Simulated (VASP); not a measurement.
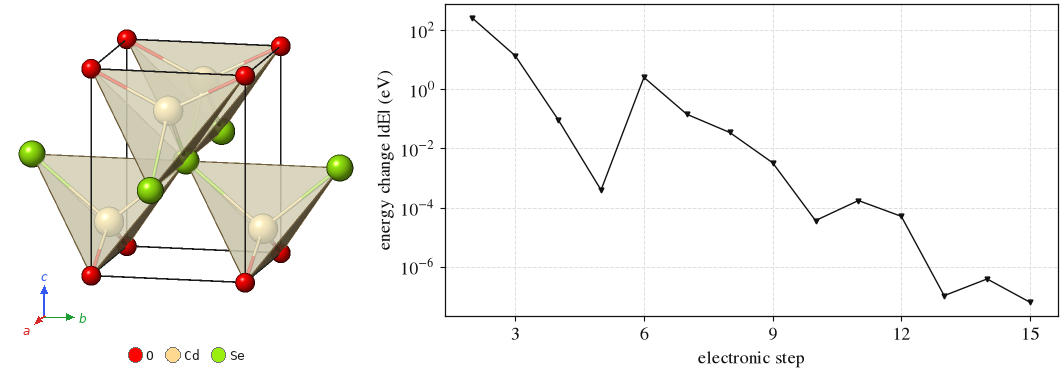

Beside the plot: the structure in its conventional cell.

The plot shows the electronic steps of a calculation: energy change |dE|.

Program: VASP.

INCAR
```
ENCUT = 520.000000
SIGMA = 0.020000
EDIFF = 1.00e-07
GGA = PE
PREC = Accurate
IBRION = -1
ISIF = 2
ISMEAR = -1
NBANDS = 26
NELM = 120
NSW = 0
LASPH = .TRUE.
LCHARG = .TRUE.
LELF = .TRUE.
LWAVE = .FALSE.
LREAL = .FALSE.
```

KPOINTS
```
KPOINTS created by Atomic Simulation Environment
0
Gamma
6 6 6
0 0 0
```

POSCAR
```
O  Cd Se
 1.0000000000000000
     3.9884210428000002    0.0000000000000000    0.0000000000000000
     0.0000000000000000    4.0169413262000004    0.0000000000000000
     0.0000000000000000    0.0000000000000000    5.3610919831999997
 O   Cd  Se
   1   2   1
Cartesian
 -0.0000000000000000 -0.0000000000000000 -0.0050498318109316
 -0.0000000000000000  2.0084706631000002  4.3602676439559938
  1.9942105213999999 -0.0000000000000000  1.0107733693914398
  1.9942105213999999  2.0084706631000002  2.6756467932634957
```

How did this run end?

Answer. The run converged; it took 15 steps. The energy change falls unevenly and jumps up by a factor of two or more 3 times on the way down, most sharply at step 6 (by about 4 orders of magnitude). The jump at step 6 comes where the charge density, held fixed for the first 5 steps, starts to be updated.

Read the energy change at the first and at the last step drawn.

Answer. It starts near 300 and ends near 6 × 10⁻⁸ eV.

The PBE single point behind this (4 atoms in its input) needed 2.2 min (wall time) on one MPI rank of Intel Xeon Platinum 8488C. The command was `mpirun -np 1 vasp_std`. The host was shared with other jobs, which can slow a run.
